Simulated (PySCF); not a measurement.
**GaClOF (SMILES [O][Ga]([F])[Cl]), step by step**

Aim: a geometry optimisation (UO3LYP-D3(0)/3-21G), then the excited states (ADC(2)/cc-pVDZ-PP) of GaClOF. Input form: a Python script.

Program for the calculation: PySCF 2.14.0.

1 further run of the same task is left out (for a faulty analytic Hessian).

## Step 1: Starting point

GaClOF: 4 atoms, total charge 0, spin state doublet. SMILES: `[O][Ga]([F])[Cl]`. The shape comes from a force field and isn't a relaxed structure. The run starts from this shape.

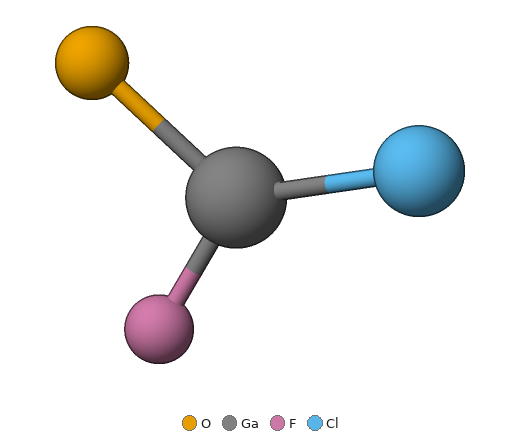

The structure, seen from a chosen angle (oxygen amber, gallium grey, fluorine pink, chlorine blue).

## Step 2: A structure relaxation at UO3LYP-D3(0)/3-21G (SS(V)PE chloroform) (run 1)

Contents of run.py:

```python
from pyscf import gto, dft, solvent
from pyscf.geomopt.geometric_solver import kernel as optimise

mol = gto.M(
    atom=[
    ('O', (1.274400, 0.641200, 1.388200)),
    ('Ga', (-0.127900, -0.129800, 0.039300)),
    ('F', (0.486500, -1.632500, -0.214700)),
    ('Cl', (-1.577400, 1.060900, -1.233100)),
],
    basis='3-21g',
    max_memory=1860,
    cart=True,
    verbose=3,
    spin=1,
    charge=0,
)

calc0 = dft.UKS(mol, xc='o3lyp')
calc0 = calc0.PCM()
calc0.with_solvent.method = 'SS(V)PE'
calc0.with_solvent.eps = 4.7113  # chloroform
calc0.disp = 'd3zero'
converged, mol_eq = optimise(calc0, maxsteps=100, convergence_set='GAU_TIGHT')
print('converged:', converged)
print(mol_eq.tostring())

calc0.reset(mol_eq)
mol = mol_eq
calc0.kernel()
if not calc0.converged:
    calc0 = calc0.newton().run(calc0.mo_coeff, calc0.mo_occ)
e_tot = calc0.e_tot
print('E(%s) = %.9f' % ('O3LYP', e_tot))
```

Run with:

```sh
$ OMP_NUM_THREADS=1 python run.py
```

Output:

```text
convergence_set           GAU_TIGHT
maxiter                   100
----------------------------------------------------------
Custom engine selected.
Bonds will be generated from interatomic distances less than 1.20 times sum of covalent radii
12 internal coordinates being used (instead of 12 Cartesians)
Internal coordinate system (atoms numbered from 1):
Distance 1-2
Distance 2-3
Distance 2-4
Angle 1-2-4
Angle 3-2-4
Out-of-Plane 2-1-3-4
Translation-X 1-4
Translation-Y 1-4
Translation-Z 1-4
Rotation-A 1-4
Rotation-B 1-4
Rotation-C 1-4
> ===== Optimization Info: ====
> Job type: Energy minimization
> Maximum number of optimization cycles: 100
> Initial / maximum trust radius (Angstrom): 0.100 / 0.300
> Convergence Criteria:
> Will converge when all 5 criteria are reached:
>  |Delta-E| < 1.00e-06
>  RMS-Grad  < 1.00e-05
>  Max-Grad  < 1.50e-05
>  RMS-Disp  < 4.00e-05
>  Max-Disp  < 6.00e-05
> === End Optimization Info ===

Geometry optimization cycle 1
Cartesian coordinates (Angstrom)
 Atom        New coordinates             dX        dY        dZ
   O   1.274400   0.641200   1.388200    0.000000  0.000000  0.000000
  Ga  -0.127900  -0.129800   0.039300    0.000000  0.000000  0.000000
   F   0.486500  -1.632500  -0.214700    0.000000  0.000000  0.000000
  Cl  -1.577400   1.060900  -1.233100    0.000000  0.000000  0.000000

[... 5 lines left out ...]
WARN: HOMO -0.352508685788511 >= LUMO -0.352508685788513
[... 47 lines left out ...]
converged SCF energy = -2547.93887774429  <S^2> = 0.75517685  2S+1 = 2.0051702
[... 68 lines left out ...]
converged SCF energy = -2547.94073918282  <S^2> = 0.75547591  2S+1 = 2.0054684
[... 68 lines left out ...]
converged SCF energy = -2547.94074768784  <S^2> = 0.75548758  2S+1 = 2.0054801
[... 68 lines left out ...]
converged SCF energy = -2547.94075050551  <S^2> = 0.75548242  2S+1 = 2.0054749
[... 69 lines left out ...]
converged SCF energy = -2547.94075363142  <S^2> = 0.7554792  2S+1 = 2.0054717
[... 68 lines left out ...]
converged SCF energy = -2547.9407541367  <S^2> = 0.7554811  2S+1 = 2.0054736
[... 68 lines left out ...]
converged SCF energy = -2547.94075414055  <S^2> = 0.75548178  2S+1 = 2.0054743
[... 47 lines left out ...]
converged SCF energy = -2547.94075343215  <S^2> = 0.75548171  2S+1 = 2.0054742
[... 67 lines left out ...]
WARN: PCM is an experimental feature. It is still in testing.
[... 58 lines left out ...]
Not rejecting step - energy change meets convergence criteria
[... 10 lines left out ...]
WARN: PCM is an experimental feature. It is still in testing.
Features and APIs may be changed in the future.

converged SCF energy = -2547.94075345847  <S^2> = 0.75548196  2S+1 = 2.0054745
--------------- PCMUKS_Scanner (+PCM) gradients ---------------
         x                y                z
0 O     0.0000352100    -0.0000385064    -0.0000334434
1 Ga     0.0000296146    -0.0000454115    -0.0000401589
2 F     0.0000123546    -0.0000413436    -0.0000284862
3 Cl     0.0000368965    -0.0000120838    -0.0000195856
----------------------------------------------
cycle 29: E = -2547.94075346  dE = 6.69752e-09  norm(grad) = 0.00011383
Step   28 : Displace = 3.387e-05/3.849e-05 (rms/max) Trust = 3.218e-05 (-) Grad = 8.501e-06/1.105e-05 (rms/max) E (change) = -2547.9407534585 (+6.698e-09) Quality = -1.254
Hessian Eigenvalues: 1.21980e-02 5.00000e-02 5.00000e-02 ... 2.59001e-01 2.88270e-01 4.32868e-01
Converged! =D

converged: True
O           1.01699947        0.81966714        1.31652663
Ga          0.07788843       -0.05609223        0.08590787
F           0.37853988       -1.70373788       -0.22529110
Cl         -1.49708070        1.01023556       -1.05578491

WARN: PCM is an experimental feature. It is still in testing.
Features and APIs may be changed in the future.

WARN: HOMO -0.366863166067524 >= LUMO -0.366863166067522

converged SCF energy = -2547.94075345703  <S^2> = 0.75548201  2S+1 = 2.0054745
E(O3LYP) = -2547.940753457
```

It took 4.2 min on 1 thread of Arm Neoverse V2, shared host; peak memory 0.61 GiB.

Steps, from the record of the run:

```
step  energy from the first frame kept (eV)  largest force (eV/Å)
   0                                 0.0000                4.8241
   2                                -0.9750                1.5819
   4                                -1.0252                0.1469
   6                                -1.0259                0.0111
   8                                -1.0259                0.0180
  10                                -1.0260                0.0104
  12                                -1.0260                0.0058
  14                                -1.0261                0.0075
  16                                -1.0261                0.0061
  18                                -1.0261                0.0040
  20                                -1.0261                0.0052
  22                                -1.0261                0.0071
  24                                -1.0261                0.0054
  26                                -1.0261                0.0039
  28                                -1.0261                0.0035
```

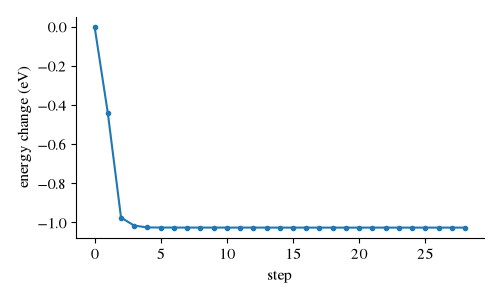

Energy along the run.

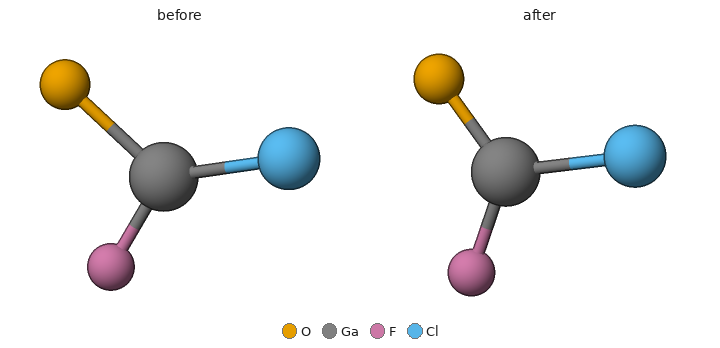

Before and after, at one scale.

After the run. Bond lengths: O1–Ga2 1.779 Å, Ga2–F3 1.704 Å, Ga2–Cl4 2.218 Å. Angles: O1–Ga2–F3 120.6°, O1–Ga2–Cl4 119.6°, F3–Ga2–Cl4 119.7°.

## Step 3: The excited states at ADC(2)/cc-pVDZ-PP (core potential, root kind ee) (run 4)

Contents of calc.py:

```python
from pyscf import gto, scf, adc

molecule = gto.M(
    atom='''
O        1.016999       0.819667       1.316527
Ga       0.077888      -0.056092       0.085908
F        0.378540      -1.703738      -0.225291
Cl      -1.497081       1.010236      -1.055785
''',
    verbose=4,
    spin=1,
    max_memory=1860,
    ecp={'Ga': 'cc-pvdz-pp'},
    basis={'default': 'cc-pvdz-pp', 'O': 'cc-pvdz', 'F': 'cc-pvdz', 'Cl': 'cc-pvdz'},
)

myscf = scf.UHF(molecule)
myscf.max_cycle = 100
myscf.kernel()
if not myscf.converged:
    myscf = myscf.newton().run(myscf.mo_coeff, myscf.mo_occ)

myadc = adc.ADC(myscf, frozen=(11, 11))
myadc.method = 'adc(2)'

myadc.method_type = 'ee'
e, vec, osc, x = myadc.kernel(nroots=4)

roots = e * 27.211386
print('root  energy (eV)  strength')
for i, (w, f) in enumerate(zip(roots, osc), 1):
    print('%3d %10.4f %10.5f' % (i, w, f))
```

Run with:

```sh
$ OMP_NUM_THREADS=1 python calc.py
```

Output:

```text
PySCF version 2.14.0

[INPUT] num. atoms = 4
[INPUT] num. electrons = 55
[INPUT] charge = 0
[INPUT] spin (= nelec alpha-beta = 2S) = 1
[INPUT] symmetry False subgroup None
[INPUT] Mole.unit = angstrom
[INPUT] Symbol           X                Y                Z      unit          X                Y                Z       unit  Magmom
[INPUT]  1 O      1.016999000000   0.819667000000   1.316527000000 AA    1.921849578957   1.548946143344   2.487875465595 Bohr   0.0
[INPUT]  2 Ga     0.077888000000  -0.056092000000   0.085908000000 AA    0.147186988390  -0.105998517779   0.162342591909 Bohr   0.0
[INPUT]  3 F      0.378540000000  -1.703738000000  -0.225291000000 AA    0.715336927193  -3.219598208014  -0.425738288329 Bohr   0.0
[INPUT]  4 Cl    -1.497081000000   1.010236000000  -1.055785000000 AA   -2.829073076290   1.909069361176  -1.995144496424 Bohr   0.0

nuclear repulsion = 251.038460750378
number of shells = 22
number of NR pGTOs = 157
number of NR cGTOs = 69
basis = {'default': 'cc-pvdz-pp', 'O': 'cc-pvdz', 'F': 'cc-pvdz', 'Cl': 'cc-pvdz'}
ecp = {'Ga': 'cc-pvdz-pp'}

[... 93 lines left out ...]
converged SCF energy = -892.187866312463  <S^2> = 0.75837436  2S+1 = 2.0083569
[... 1 line left out ...]
******** <class 'pyscf.adc.uadc.UADC'> ********
******** ADC Orbital Information ********
Number of Frozen Occupied Alpha Orbitals: 11
Number of Frozen Occupied Beta Orbitals: 11
Number of Frozen Virtual Alpha Orbitals: 0
Number of Frozen Virtual Beta Orbitals: 0
Number of Active Occupied Alpha Orbitals: 17
Number of Active Occupied Beta Orbitals: 16
Number of Active Virtual Alpha Orbitals: 41
Number of Active Virtual Beta Orbitals: 42
*****************************************
Reference correlation energy (doubles): -0.53625506
MP2 correlation energy of reference state (a.u.) = -0.53625506

******** <class 'pyscf.adc.uadc_ee.UADCEE'> ********
max_space = 200
max_cycle = 50
conv_tol = 1e-08
tol_residual = 1e-05

*************************************************************
                   ADC calculation summary
*************************************************************
adc(2) root 0  |  Energy (Eh) =   0.0120175842  |  Energy (eV) =   0.32701512  |  Osc. strength = 0.00000059  |  conv = True
adc(2) root 1  |  Energy (Eh) =   0.0708902207  |  Energy (eV) =   1.92902116  |  Osc. strength = 0.00037067  |  conv = True
adc(2) root 2  |  Energy (Eh) =   0.1965388110  |  Energy (eV) =   5.34809345  |  Osc. strength = 0.00593696  |  conv = True
adc(2) root 3  |  Energy (Eh) =   0.2015839882  |  Energy (eV) =   5.48537972  |  Osc. strength = 0.00089678  |  conv = True
root  energy (eV)  strength
  1     0.3270    0.00000
  2     1.9290    0.00037
  3     5.3481    0.00594
  4     5.4854    0.00090
```

Run time: 37 s. Hardware: 1 thread of Arm Neoverse V2, shared host; peak memory 0.42 GiB.

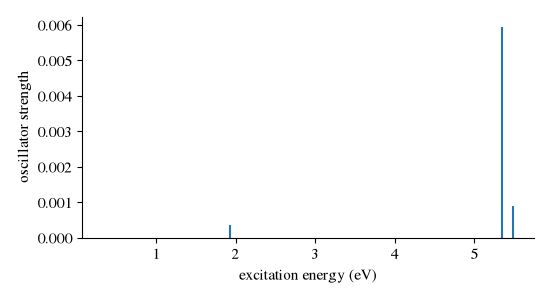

Vertical excitations as sticks.

The roots found:

```
excited state  energy (eV)  strength
            1        0.327    0.0000
            2        1.929    0.0004
            3        5.348    0.0059
            4        5.485    0.0009
```

## Step 4: Results

| quantity | value |
| --- | --- |
| run 1, UO3LYP-D3(0)/3-21G: total energy at the end | -2547.94075 Eh |
| run 1, UO3LYP-D3(0)/3-21G: dipole moment | 1.34 D |
| run 1, UO3LYP-D3(0)/3-21G: HOMO energy (highest over α and β) | -7.85 eV |
| run 1, UO3LYP-D3(0)/3-21G: LUMO energy (lowest over α and β) | -5.39 eV |
| run 1, UO3LYP-D3(0)/3-21G: dispersion energy | -3.09 kJ/mol |
| run 1, UO3LYP-D3(0)/3-21G: solvent term in the energy | -28.8 kJ/mol |
| run 1, UO3LYP-D3(0)/3-21G: ⟨S²⟩ | 0.755 |
| run 4, ADC(2)/cc-pVDZ-PP: dipole moment (Hartree–Fock density) | 0.26 D |
| run 4, ADC(2)/cc-pVDZ-PP: HOMO energy (Hartree–Fock orbitals) (highest over α and β) | -13.06 eV |
| run 4, ADC(2)/cc-pVDZ-PP: LUMO energy (Hartree–Fock orbitals) (lowest over α and β) | 1.18 eV |
| run 4, ADC(2)/cc-pVDZ-PP: correlation energy (11 core orbitals frozen) | -536.3 mEh |
| run 4, ADC(2)/cc-pVDZ-PP: ⟨S²⟩ of the reference determinant | 0.758 |
| run 4, ADC(2)/cc-pVDZ-PP: lowest excitation energy | 0.33 eV |

The optimisation (run 1, UO3LYP-D3(0)/3-21G) took 28 steps and changed the energy by -1.026 eV. Mulliken charges (run 1, UO3LYP-D3(0)/3-21G) run from -0.43 on Cl4 to +1.12 on Ga2; they depend strongly on the basis.
